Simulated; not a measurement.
# Amorphous C: valence band and core levels, part 3 of 7

Wanted: XPS lines and valence band of amorphous C, from a random start taken through short hot and cool dynamics.

DFT, PBE, plane-wave PAW, scalar-relativistic; PAW set soft_1.

So far. Step 3 (Dynamics at 3500 K): Beyond half the shortest lattice vector, 3.1 Å, g(r) counts periodic images.

## Step 4: Dynamics at 1925 K

A short run with the thermostat set to 1925 K, starting from rest and too brief to equilibrate, lets it settle further; the cutoff and mesh are cut down, since only a plausible structure is wanted.

Input file input.yaml:

```yaml
crystal:
  lattice:
    - [6.1281413518, 0.0, 0.0]
    - [0.0, 6.1281413518, 0.0]
    - [0.0, 0.0, 6.1281413518]
  atoms:
    - { symbol: C, position: [0.4021095061, 0.9188420164, 0.2080492693] }
    - { symbol: C, position: [1.2062221955, 0.5277507104, 0.11815145] }
    - { symbol: C, position: [0.2003174458, 0.8964967001, 0.4244752681] }
    - { symbol: C, position: [0.5308050276, 0.8069126958, 0.0353206998] }
    - { symbol: C, position: [0.7476343986, 0.5082141004, 0.1655659001] }
    - { symbol: C, position: [0.3072364965, 0.2176331739, 0.696697218] }
    - { symbol: C, position: [0.3626649942, 0.6085240121, 0.6669649711] }
    - { symbol: C, position: [0.4626311577, 0.3763607314, 0.7219972151] }
    - { symbol: C, position: [0.6721484526, 0.0742624483, 0.6036021728] }
    - { symbol: C, position: [0.8982310919, 0.7445347594, 0.7085125778] }
    - { symbol: C, position: [0.1872992309, 0.7323270915, 0.0309592873] }
    - { symbol: C, position: [0.1401856697, 0.675763917, 0.5689968149] }
    - { symbol: C, position: [0.72329533, 0.3087228447, 0.7096973307] }
    - { symbol: C, position: [0.5623620104, 0.6414787875, 0.4879261691] }
    - { symbol: C, position: [1.0349427062, 1.0613898869, 0.4280416925] }
    - { symbol: C, position: [0.4058328387, 0.0034720678, 0.7015848453] }
    - { symbol: C, position: [0.9797357431, 1.0483556957, 0.0207261403] }
    - { symbol: C, position: [0.9116193447, 0.1574645782, 0.7785469189] }
    - { symbol: C, position: [0.3873265059, 0.3583381139, 0.2044735802] }
    - { symbol: C, position: [0.9909137341, 0.4202231037, 0.247952302] }
    - { symbol: C, position: [0.9547693754, 0.803790536, -0.0099391159] }
    - { symbol: C, position: [0.3769835887, 0.8102560964, -0.1572493147] }
    - { symbol: C, position: [0.7553850742, 0.7119286268, 0.0550304973] }
    - { symbol: C, position: [0.867070332, 0.9649002096, 0.6035368157] }
    - { symbol: C, position: [0.6064684066, 0.4173122288, 0.328406544] }
    - { symbol: C, position: [0.7861169729, 0.532584298, -0.4219262832] }
    - { symbol: C, position: [0.3762864545, 0.137596566, 0.2284090959] }
    - { symbol: C, position: [1.0135204343, 0.4724018701, 0.4882516041] }
    - { symbol: C, position: [0.9833410343, 0.1587553908, 0.207259993] }
    - { symbol: C, position: [1.0882820708, 0.2261178053, 0.6090729145] }
kpoints:
  mp_grid: { grid: [1, 1, 1] }
scf:
  occupations: { method: fermi_dirac, width: 0.1 }
  n_extra_bands: 21
hamiltonian:
  xc: pbe
  pseudopotentials: { kind: paw, paw: { folder: soft_1 } }
output:
  forces: true
basis:
  ecutwfc: 320
md:
  timestep: 1.5
  n_steps: 396
  ensemble: nvt_langevin
  temperature: 1925
  seed: 0
```

Run with:

```bash
$ dft run input.yaml --threads 8 --pin off --max-ram 23552MiB --backend cpu --events-out ev --progress --plain --runs-dir out
```

Numbers of over 12 decimals in the logs are rounded to 6 here.

The log of the run:

```text
[...]
Crystal: 30 atoms, lattice volume = 230.137 Å³
Basis set: ecut = 320 eV, 2945 PW (Γ), exchange–correlation on 72×72×72 points (8 copies of the dense FFT grid, shifted against one another)
Bands: 81, of which v1, the nominal top of the filled ones, is band 60 counted from 1 (59 counted from 0)
Symmetry: 1 space group operations
k-points: 1
[...]
SCF iter   1: F=—  HF=-7499.073163 eV  |F-HF|=—  |Δ(HF+E_count)|=         —  Δρ=1.14e-1  dr2=2.74e1  ethr=3.10e-3  ⟨swp⟩=6.0  Hψ=356  notcnv=0  defer=2
[...]
SCF iter  10: F=-7489.691626 eV  HF=-7489.691626 eV  |F-HF|=1.13e-8  |Δ(HF+E_count)|=   2.89e-7  Δρ=2.39e-6  dr2=1.59e-8  ethr=2.50e-11  ⟨swp⟩=5.0  Hψ=310  notcnv=0
SCF 1 converged in 10 iterations: F = -7489.691626 eV  dr2 = 1.59e-8
[...]
md step     0: t =     0.00 fs  T =     0.0 K  F+E_penalty+E_count = -7489.69162631 eV  E_kin = 0.000000 eV  (10 SCF iters)
[...]
SCF iter   9: F=-7490.189821 eV  HF=-7490.189821 eV  |F-HF|=8.67e-9  |Δ(HF+E_count)|=   4.37e-9  Δρ=2.43e-6  dr2=1.52e-8  ethr=2.50e-11  ⟨swp⟩=4.0  Hψ=248  notcnv=0
SCF 2 converged in 9 iterations: F = -7490.189821 eV  dr2 = 1.52e-8
md step     1: t =     1.50 fs  T =   188.3 K  F+E_penalty+E_count = -7490.18982131 eV  E_kin = 0.730160 eV  (9 SCF iters)
[...]
SCF iter  10: F=-7491.508797 eV  HF=-7491.508797 eV  |F-HF|=8.27e-9  |Δ(HF+E_count)|=   2.47e-9  Δρ=2.20e-6  dr2=1.37e-8  ethr=2.50e-11  ⟨swp⟩=4.0  Hψ=252  notcnv=0
SCF 3 converged in 10 iterations: F = -7491.508797 eV  dr2 = 1.37e-8
[...]
md step     2: t =     3.00 fs  T =   578.3 K  F+E_penalty+E_count = -7491.50879689 eV  E_kin = 2.242549 eV  (10 SCF iters)
[... from here on, the SCF cycles and remarks between the steps are left out ...]
md step     3: t =     4.50 fs  T =  1031.3 K  F+E_penalty+E_count = -7493.26524537 eV  E_kin = 3.999014 eV  (10 SCF iters)
md step     4: t =     6.00 fs  T =  1476.4 K  F+E_penalty+E_count = -7495.06661159 eV  E_kin = 5.725267 eV  (11 SCF iters)
md step     5: t =     7.50 fs  T =  1771.3 K  F+E_penalty+E_count = -7496.57338944 eV  E_kin = 6.868786 eV  (9 SCF iters)
md step     6: t =     9.00 fs  T =  1856.9 K  F+E_penalty+E_count = -7497.55922371 eV  E_kin = 7.200595 eV  (8 SCF iters)
md step     7: t =    10.50 fs  T =  1898.4 K  F+E_penalty+E_count = -7498.09967578 eV  E_kin = 7.361680 eV  (8 SCF iters)
md step     8: t =    12.00 fs  T =  1981.3 K  F+E_penalty+E_count = -7498.33965595 eV  E_kin = 7.683200 eV  (8 SCF iters)
md step     9: t =    13.50 fs  T =  1891.2 K  F+E_penalty+E_count = -7498.20401060 eV  E_kin = 7.333802 eV  (8 SCF iters)
md step    10: t =    15.00 fs  T =  1844.7 K  F+E_penalty+E_count = -7497.70003755 eV  E_kin = 7.153407 eV  (9 SCF iters)
md step    11: t =    16.50 fs  T =  1753.5 K  F+E_penalty+E_count = -7497.13764228 eV  E_kin = 6.799914 eV  (8 SCF iters)
md step    12: t =    18.00 fs  T =  1620.5 K  F+E_penalty+E_count = -7496.81315045 eV  E_kin = 6.284080 eV  (8 SCF iters)
md step    13: t =    19.50 fs  T =  1578.1 K  F+E_penalty+E_count = -7496.72850929 eV  E_kin = 6.119459 eV  (7 SCF iters)
md step    14: t =    21.00 fs  T =  1517.8 K  F+E_penalty+E_count = -7496.71592115 eV  E_kin = 5.885622 eV  (8 SCF iters)
md step    15: t =    22.50 fs  T =  1521.7 K  F+E_penalty+E_count = -7496.65586628 eV  E_kin = 5.900778 eV  (8 SCF iters)
md step    16: t =    24.00 fs  T =  1593.7 K  F+E_penalty+E_count = -7496.61776625 eV  E_kin = 6.179989 eV  (7 SCF iters)
md step    17: t =    25.50 fs  T =  1626.7 K  F+E_penalty+E_count = -7496.67841271 eV  E_kin = 6.307955 eV  (8 SCF iters)
md step    18: t =    27.00 fs  T =  1694.1 K  F+E_penalty+E_count = -7496.83135791 eV  E_kin = 6.569430 eV  (8 SCF iters)
md step    19: t =    28.50 fs  T =  1813.5 K  F+E_penalty+E_count = -7496.91033227 eV  E_kin = 7.032466 eV  (8 SCF iters)
md step    20: t =    30.00 fs  T =  1810.7 K  F+E_penalty+E_count = -7496.94297883 eV  E_kin = 7.021539 eV  (10 SCF iters)
md step    21: t =    31.50 fs  T =  1831.6 K  F+E_penalty+E_count = -7497.09378346 eV  E_kin = 7.102689 eV  (9 SCF iters)
md step    22: t =    33.00 fs  T =  2035.8 K  F+E_penalty+E_count = -7497.32210861 eV  E_kin = 7.894569 eV  (8 SCF iters)
md step    23: t =    34.50 fs  T =  1903.0 K  F+E_penalty+E_count = -7497.42462157 eV  E_kin = 7.379585 eV  (8 SCF iters)
md step    24: t =    36.00 fs  T =  1804.4 K  F+E_penalty+E_count = -7497.43752008 eV  E_kin = 6.997274 eV  (8 SCF iters)
md step    25: t =    37.50 fs  T =  1781.1 K  F+E_penalty+E_count = -7497.41570791 eV  E_kin = 6.906918 eV  (8 SCF iters)
md step    26: t =    39.00 fs  T =  1673.8 K  F+E_penalty+E_count = -7497.35705990 eV  E_kin = 6.490730 eV  (7 SCF iters)
md step    27: t =    40.50 fs  T =  1631.8 K  F+E_penalty+E_count = -7497.26713222 eV  E_kin = 6.327924 eV  (7 SCF iters)
md step    28: t =    42.00 fs  T =  1622.3 K  F+E_penalty+E_count = -7497.10755285 eV  E_kin = 6.290881 eV  (7 SCF iters)
md step    29: t =    43.50 fs  T =  1594.4 K  F+E_penalty+E_count = -7496.96264749 eV  E_kin = 6.182677 eV  (8 SCF iters)
md step    30: t =    45.00 fs  T =  1447.0 K  F+E_penalty+E_count = -7496.90035307 eV  E_kin = 5.611115 eV  (7 SCF iters)
md step    31: t =    46.50 fs  T =  1428.2 K  F+E_penalty+E_count = -7496.89920591 eV  E_kin = 5.538337 eV  (6 SCF iters)
md step    32: t =    48.00 fs  T =  1404.2 K  F+E_penalty+E_count = -7496.98378512 eV  E_kin = 5.445028 eV  (6 SCF iters)
md step    33: t =    49.50 fs  T =  1554.7 K  F+E_penalty+E_count = -7497.19033954 eV  E_kin = 6.028622 eV  (6 SCF iters)
md step    34: t =    51.00 fs  T =  1718.8 K  F+E_penalty+E_count = -7497.46289521 eV  E_kin = 6.665310 eV  (6 SCF iters)
md step    35: t =    52.50 fs  T =  1833.4 K  F+E_penalty+E_count = -7497.70965959 eV  E_kin = 7.109614 eV  (6 SCF iters)
md step    36: t =    54.00 fs  T =  1879.8 K  F+E_penalty+E_count = -7497.77547245 eV  E_kin = 7.289664 eV  (6 SCF iters)
md step    37: t =    55.50 fs  T =  1815.7 K  F+E_penalty+E_count = -7497.58463999 eV  E_kin = 7.040831 eV  (6 SCF iters)
md step    38: t =    57.00 fs  T =  1753.8 K  F+E_penalty+E_count = -7497.21057139 eV  E_kin = 6.800782 eV  (6 SCF iters)
md step    39: t =    58.50 fs  T =  1646.2 K  F+E_penalty+E_count = -7496.71948926 eV  E_kin = 6.383485 eV  (6 SCF iters)
[...]
md step    61: t =    91.50 fs  T =  2522.9 K  F+E_penalty+E_count = -7498.50985310 eV  E_kin = 9.783355 eV  (6 SCF iters)
md step    62: t =    93.00 fs  T =  2283.2 K  F+E_penalty+E_count = -7498.18075441 eV  E_kin = 8.853948 eV  (6 SCF iters)
md step    63: t =    94.50 fs  T =  2022.5 K  F+E_penalty+E_count = -7497.47768404 eV  E_kin = 7.842912 eV  (6 SCF iters)
md step    64: t =    96.00 fs  T =  1814.7 K  F+E_penalty+E_count = -7496.65797183 eV  E_kin = 7.037186 eV  (6 SCF iters)
md step    65: t =    97.50 fs  T =  1593.1 K  F+E_penalty+E_count = -7495.92571843 eV  E_kin = 6.177657 eV  (6 SCF iters)
md step    66: t =    99.00 fs  T =  1459.8 K  F+E_penalty+E_count = -7495.42404005 eV  E_kin = 5.660897 eV  (6 SCF iters)
md step    67: t =   100.50 fs  T =  1332.0 K  F+E_penalty+E_count = -7495.17169356 eV  E_kin = 5.165248 eV  (6 SCF iters)
md step    68: t =   102.00 fs  T =  1395.4 K  F+E_penalty+E_count = -7495.10785556 eV  E_kin = 5.411230 eV  (6 SCF iters)
md step    69: t =   103.50 fs  T =  1385.7 K  F+E_penalty+E_count = -7495.13850748 eV  E_kin = 5.373291 eV  (6 SCF iters)
md step    70: t =   105.00 fs  T =  1450.2 K  F+E_penalty+E_count = -7495.24543713 eV  E_kin = 5.623441 eV  (7 SCF iters)
md step    71: t =   106.50 fs  T =  1505.7 K  F+E_penalty+E_count = -7495.45292659 eV  E_kin = 5.838925 eV  (6 SCF iters)
SCF iter   1: F=—  HF=-7495.669038 eV  |F-HF|=—  |Δ(HF+E_count)|=         —  Δρ=1.25e-3  dr2=2.76e-3  ethr=3.87e-5  ⟨swp⟩=6.0  Hψ=237  notcnv=0  defer=10
[...]
SCF iter   6: F=-7495.668441 eV  HF=-7495.668441 eV  |F-HF|=1.61e-9  |Δ(HF+E_count)|=   2.50e-8  Δρ=9.98e-7  dr2=2.69e-9  ethr=2.50e-11  ⟨swp⟩=4.0  Hψ=250  notcnv=0
SCF 73 converged in 6 iterations: F = -7495.668441 eV  dr2 = 2.69e-9
[...]
md step    72: t =   108.00 fs  T =  1645.9 K  F+E_penalty+E_count = -7495.66844094 eV  E_kin = 6.382304 eV  (6 SCF iters)
SCF iter   1: F=—  HF=-7495.763763 eV  |F-HF|=—  |Δ(HF+E_count)|=         —  Δρ=1.15e-3  dr2=2.19e-3  ethr=2.30e-5  ⟨swp⟩=4.0  Hψ=233  notcnv=0  defer=6
[...]
SCF iter   6: F=-7495.763268 eV  HF=-7495.763268 eV  |F-HF|=2.32e-9  |Δ(HF+E_count)|=   2.78e-8  Δρ=1.25e-6  dr2=4.28e-9  ethr=2.50e-11  ⟨swp⟩=4.0  Hψ=250  notcnv=0
SCF 74 converged in 6 iterations: F = -7495.763268 eV  dr2 =
```

Elapsed: 89 s, on 8 threads of Arm Neoverse V2, shared host; peak memory 0.3 GiB; 8.5 min of CPU time.

Rows from the run:

```
time (fs)  T (K)  potential (meV/atom)
      0.0      0                   0.0
     39.0   1674                -255.5
     79.5   1427                -146.1
    118.5   2069                -249.3
    159.0   1365                -239.0
    198.0   1600                -270.0
    237.0   1498                -263.9
    277.5   1531                -237.2
    316.5   1879                -252.3
    357.0   1875                -219.2
    396.0   1955                -224.2
    435.0   2034                -285.7
    475.5   1726                -272.6
    514.5   1528                -274.6
    555.0   1657                -304.3
    594.0   1189                -267.8
```

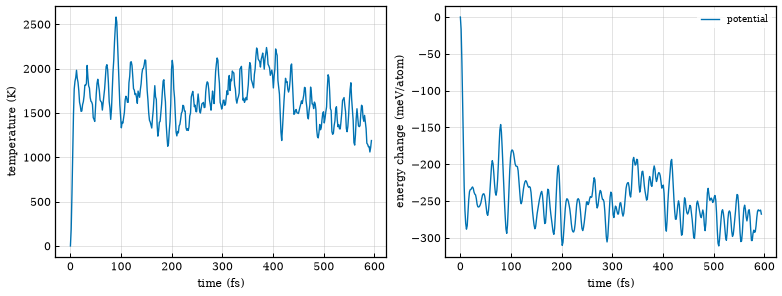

Temperature and energies against time.

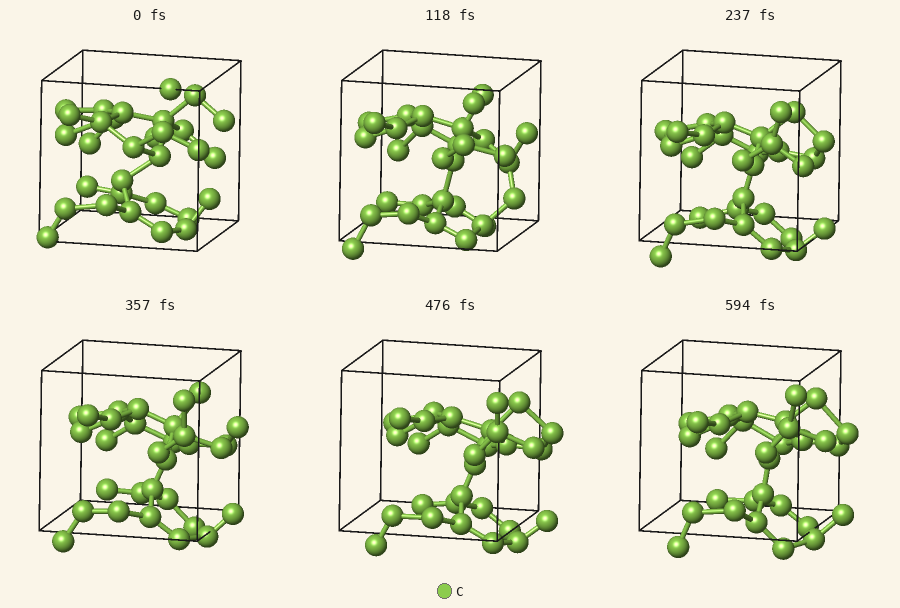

6 frames of the run. Bonds to atoms that aren't drawn are left out.

Mean square displacement at the end: C 0.22 Å².

Positions (Å) and forces (eV/Å) at 594.0 fs:

```xyz
30
Lattice="6.128 0.000 0.000 0.000 6.128 0.000 0.000 0.000 6.128" Properties=species:S:1:pos:R:3:forces:R:3 pbc="T T T"
C     3.916    7.319    0.664    0.589   -4.361   -3.407
C     8.072    4.394    0.458    0.645   -4.377    2.640
C     1.670    6.522    2.841   -0.098   -0.250   -3.143
C     4.104    6.257   -0.303   -2.518    1.476    1.001
C     5.449    4.366    0.478    1.715   -0.337    1.688
C     2.221    2.413    3.829    0.807   -0.861    1.940
C     3.013    4.802    3.907    1.228   -1.002   -4.553
C     3.065    3.336    4.188    4.044    0.910    0.456
C     4.080    1.375    3.316    6.319    0.193    0.418
C     5.962    5.708    4.277   -2.039    1.693    4.213
C     1.925    5.444   -0.308   -2.777    4.254   -1.229
C     1.846    5.166    2.997   -1.180   -1.282   -1.376
C     4.430    2.607    3.925   -0.143    1.225   -0.236
C     4.445    4.562    2.740    1.786    1.166    2.185
C     6.864    7.678    2.229    1.454   -1.309    0.677
C     2.771    1.022    3.545   -2.783    0.064    3.969
C     6.604    7.776   -0.422   -0.733   -1.591    2.443
C     6.018    2.171    4.273   -2.781   -1.163    2.597
C     3.195    3.707    0.837   -0.229   -1.577   -0.734
C     6.774    3.858    1.145   -0.259   -1.862   -4.638
C     6.739    6.153   -0.431   -1.234    1.899   -4.103
C     2.959    5.962   -1.277    1.376    0.714    2.354
C     5.172    5.350   -0.518    4.221    1.592    0.856
C     5.401    6.977    3.748   -0.023    0.117   -1.489
C     4.412    4.335    1.358   -2.203   -0.030    1.671
C     5.793    4.785   -2.886   -2.593   -1.230   -1.724
C     3.568    2.349    0.837   -2.723    3.764   -0.015
C     6.900    4.132    2.576    1.041    0.547    3.805
C     6.616    2.205    0.933    1.434    0.016   -1.396
C     7.055    2.613    3.397   -2.344    1.600   -4.869
```

The pair distribution g(r), C–C has structure finer than the step of the table below, so its rows give means over 0.2 Å, whole bins alone (the curve runs from 0.0268 to 4.26 Å). Peaks (Å: height): 1.47: 3.62, 2.49: 1.75, 3.73: 1.46.

From the last frames. The pair distribution g(r), C–C by r; means over each step:

```csv
r (Å),"pair distribution g(r), C–C"
1.0,0
1.2,0.239
1.4,2.36
1.6,1.59
1.8,0.265
2.0,0.0700
2.2,0.485
2.4,1.29
2.6,1.49
2.8,0.908
3.0,0.755
3.2,1.01
3.4,1.18
3.6,1.23
3.8,1.19
4.0,0.964
```

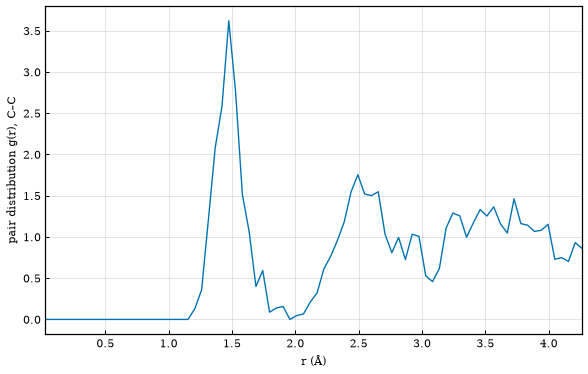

Pair distribution g(r), C–C, plotted against r.

Beyond half the shortest lattice vector, 3.1 Å, g(r) counts periodic images.

Numbers from this step:

| Quantity | Value |
| --- | --- |
| free energy | -7497.7254 eV |
| energy at zero smearing | -7497.7239 eV |
| smearing term TS | 0.003010 eV |
| Fermi energy | 9.060 eV |
| gap by band count | 1.434 eV |

(Part 3 of 7 ends here.)

[Logs are printed without paths, hosts, clocks, repeated set-up lines and the standing remarks that a program may print on its own settings, such as how far it seeks lower states.]

[Hosts, paths, dates, database ids (printed as entryN), source tags and the programs' standing remarks are cut or masked in the printed files.]

[Maps of the electrostatic potential energy from the program leave out the sawtooth potential of an applied field or a dipole correction, so their vacuum need not be flat; work functions include it.]
